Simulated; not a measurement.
# C12H10N2Zr: single-point calculation

- system: C12H10N2Zr (ZrCp2(CN)2), multiplicity 2
- method: UKS RPBE-d3bjatm/def2-mTZVPP

The geometry comes from this level: PBE-D4/def2-SVP.

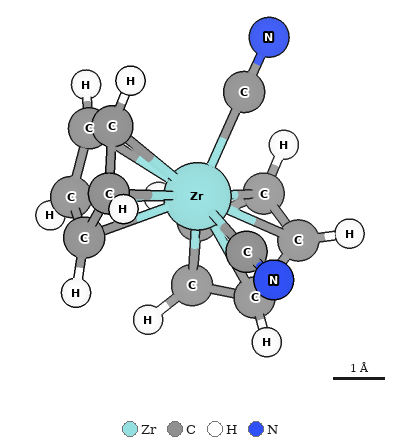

Fig. 1: The structure as given in the input (ball-and-stick view, seen at an oblique angle). Sticks mark near contacts.

Input file:
```yaml
crystal:
  periodic: [false, false, false]
  atoms:
    - {symbol: Zr, position_ang: [0.407073, 0.000531, 0.002246]}
    - {symbol: C, position_ang: [-1.547907, 0.178703, 1.553873]}
    - {symbol: C, position_ang: [-0.631494, 1.194361, 1.952038]}
    - {symbol: C, position_ang: [0.541849, 0.555411, 2.460923]}
    - {symbol: C, position_ang: [0.350126, -0.852762, 2.376698]}
    - {symbol: C, position_ang: [-0.936591, -1.088622, 1.800697]}
    - {symbol: H, position_ang: [-2.551165, 0.341440, 1.141637]}
    - {symbol: H, position_ang: [-0.786764, 2.277773, 1.874921]}
    - {symbol: H, position_ang: [1.437682, 1.065643, 2.833893]}
    - {symbol: H, position_ang: [1.067563, -1.622089, 2.682961]}
    - {symbol: H, position_ang: [-1.378321, -2.073268, 1.601263]}
    - {symbol: C, position_ang: [-1.390003, -0.628288, -1.598465]}
    - {symbol: C, position_ang: [-0.197660, -1.183684, -2.144755]}
    - {symbol: C, position_ang: [0.661946, -0.104946, -2.512277]}
    - {symbol: C, position_ang: [-0.010087, 1.118959, -2.223945]}
    - {symbol: C, position_ang: [-1.272667, 0.799775, -1.642775]}
    - {symbol: H, position_ang: [-2.256068, -1.195429, -1.235383]}
    - {symbol: H, position_ang: [0.034849, -2.250074, -2.245061]}
    - {symbol: H, position_ang: [1.672945, -0.202533, -2.927108]}
    - {symbol: H, position_ang: [0.385823, 2.125555, -2.398339]}
    - {symbol: H, position_ang: [-2.032440, 1.523103, -1.321379]}
    - {symbol: C, position_ang: [1.738922, 1.805126, 0.011051]}
    - {symbol: N, position_ang: [2.464834, 2.735510, 0.027646]}
    - {symbol: C, position_ang: [1.748457, -1.796889, -0.022161]}
    - {symbol: N, position_ang: [2.479108, -2.723296, -0.048208]}
basis:
  gaussian: {orbitals: def2-mTZVPP, point_charges: [{charge: 0.50, position_ang: [7.072, -0.715, -0.990]}]}
magnetization: {spin_polarized: true, initial_magnetization: 1}
hamiltonian: {xc: {name: RPBE}, dispersion: d3bjatm}
scf: {lower_state_search: light}
output: {forces: true}
```

Run as:
```bash
dft run in.yaml --threads 2 --pin off --events-out ev --progress --plain --max-ram 32768MiB --backend cuda --devices 0, --max-vram 18GiB
```

Log:
```
Error: a molecule whose nuclei and cores have a total charge of 108 cannot have a net charge of 0 together with 1 unpaired electrons
```

What the run reported:

```csv
quantity,value
outcome,refused by the program
hardware,"2 CPU threads, shared host"
```

What went wrong:

This input holds a deliberate fault: the charge and multiplicity don't fit the number of electrons. The program refused the input: “a molecule whose nuclei and cores have a total charge of 108 cannot have a net charge of 0 together with 1 unpaired electrons”

The run behind this (25 atoms in its input) lasted 0.05 s of wall time on one NVIDIA H100 GPU, with 2 threads of AMD EPYC 7R13. The machine and GPU were shared with other jobs. The program was a development build.
